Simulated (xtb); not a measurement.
**GFN-FF run of C3H3FO (SMILES C=C1OC1F)**

What is the energy change on altering one bond length of C3H3FO at GFN-FF? 

The results are computed with xtb 6.7.1.

7 further runs of the same task are left out: 7 set aside as unsound or not needed.

### Step 1. Starting point

C3H3FO has 8 atoms, charge 0, and is taken as a singlet. As SMILES, `C=C1OC1F`. Geometry: relaxed at GFN2-xTB.

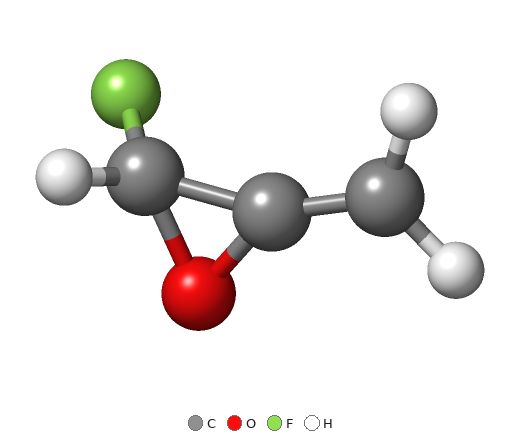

Viewed from a chosen angle; carbon grey, oxygen red, fluorine green, hydrogen white.

### Step 2. Energy and forces at GFN-FF

The input, in.coord:

```
$coord angs
     0.1512100     1.3870100     0.3974100  C
     0.2196800     0.1518300    -0.0179700  C
     0.9806100    -0.7126200    -0.7392600  O
    -0.2254900    -1.1984700    -0.2098300  C
    -1.1953300    -1.4601100    -1.1140300  F
    -0.6876900     1.7199600     0.9790900  H
     0.9265100     2.0953000     0.1673000  H
    -0.1695000    -1.9829000     0.5372900  H
$end
```

On the command line:

```console
$ xtb in.coord -c 0 --grad --gfnff > in.out
```

What it wrote:

```text
* xtb version 6.7.1
[...]
         ::                     SUMMARY                     ::
         :::::::::::::::::::::::::::::::::::::::::::::::::::::
         :: total energy              -1.408915170427 Eh    ::
         :: gradient norm              0.072193779839 Eh/a0 ::
         ::.................................................::
         :: bond energy               -1.480847080541 Eh    ::
         :: angle energy               0.058253313149 Eh    ::
         :: torsion energy             0.009938078260 Eh    ::
         :: repulsion energy           0.063545216711 Eh    ::
         :: electrostat energy        -0.057598410186 Eh    ::
         :: dispersion energy         -0.002501402001 Eh    ::
         :: HB energy                 -0.000000000039 Eh    ::
         :: XB energy                  0.000000000000 Eh    ::
         :: bonded atm energy          0.000295114221 Eh    ::
         :: external energy            0.000000000000 Eh    ::
         :: add. restraining           0.000000000000 Eh    ::
         :: total charge              -0.000000000000 e     ::
[...]
molecular dipole:
                 x           y           z       tot (Debye)
 q only:       -0.039       0.947       1.154       3.796
           -------------------------------------------------
          | TOTAL ENERGY               -1.408915170427 Eh   |
          | GRADIENT NORM               0.072193779839 Eh/α |
           -------------------------------------------------
########################################################################
[WARNING] Runtime exception occurred
-1- gfnff_setup: Could not read topology file.
########################################################################
[...]
```

Standard error:

```text
normal termination of xtb
```

Wall time 0.047 s (1 thread of Intel Xeon Platinum 8259CL at 2.50GHz (Skylake/Cascade Lake), shared host).

### Step 3. The distorted shape

The input, struc.xyz:

```xyz
8

C      0.277026     1.337075     0.310171
C      0.345496     0.101895    -0.105209
O      1.106426    -0.762555    -0.826499
C     -0.099674    -1.248405    -0.297069
F     -1.069514    -1.510045    -1.201269
H     -0.687690     1.719960     0.979090
H      1.052326     2.045365     0.080061
H     -0.043684    -2.032835     0.450051
```

On the command line:

```console
$ xtb struc.xyz -u 0 --grad --gff > struc.out 2> xtb.err
```

What it wrote:

```text
* xtb version 6.7.1
[...]
         ::                     SUMMARY                     ::
         :::::::::::::::::::::::::::::::::::::::::::::::::::::
         :: total energy              -1.394076142095 Eh    ::
         :: gradient norm              0.155809917626 Eh/a0 ::
         ::.................................................::
         :: bond energy               -1.459632846727 Eh    ::
         :: angle energy               0.058245010121 Eh    ::
         :: torsion energy             0.009933001449 Eh    ::
         :: repulsion energy           0.057097976326 Eh    ::
         :: electrostat energy        -0.057509128539 Eh    ::
         :: dispersion energy         -0.002494148856 Eh    ::
         :: HB energy                  0.000000000000 Eh    ::
         :: XB energy                  0.000000000000 Eh    ::
         :: bonded atm energy          0.000283994131 Eh    ::
         :: external energy            0.000000000000 Eh    ::
         :: add. restraining           0.000000000000 Eh    ::
         :: total charge               0.000000000000 e     ::
[...]
molecular dipole:
                 x           y           z       tot (Debye)
 q only:       -0.052       0.960       1.167       3.842
           -------------------------------------------------
          | TOTAL ENERGY               -1.394076142095 Eh   |
          | GRADIENT NORM               0.155809917626 Eh/α |
           -------------------------------------------------
########################################################################
[WARNING] Runtime exception occurred
-1- gfnff_setup: Could not read topology file.
########################################################################
[...]
```

Standard error:

```text
normal termination of xtb
```

Wall time 0.047 s (1 thread of Intel Xeon Platinum 8259CL at 2.50GHz (Skylake/Cascade Lake), shared host).

### Step 4. Results

Level: GFN-FF.

| quantity | value |
| --- | --- |
| first shape: steric energy (arbitrary zero) | -1.40892 Eh |
| first shape: dipole moment (from atomic charges) | 3.80 D |
| first shape: dispersion energy | -6.57 kJ/mol |
| first shape: largest force on an atom | 2.960 eV/Å |
| distorted shape: steric energy (arbitrary zero) | -1.39408 Eh |
| distorted shape: dipole moment (from atomic charges) | 3.84 D |
| distorted shape: dispersion energy | -6.55 kJ/mol |
| distorted shape: largest force on an atom | 5.475 eV/Å |
| energy change with the C1–H6 bond stretched from 1.074 to 1.235 Å | 0.404 eV |

What this shows: With the C1–H6 bond stretched from 1.074 to 1.235 Å the energy rises by 0.40 eV (9.3 kcal/mol). The first shape isn't relaxed at this level, so the change isn't measured from a minimum. The largest force (first shape) is 2.96 eV/Å: the shape isn't a stationary point for this species at this level.
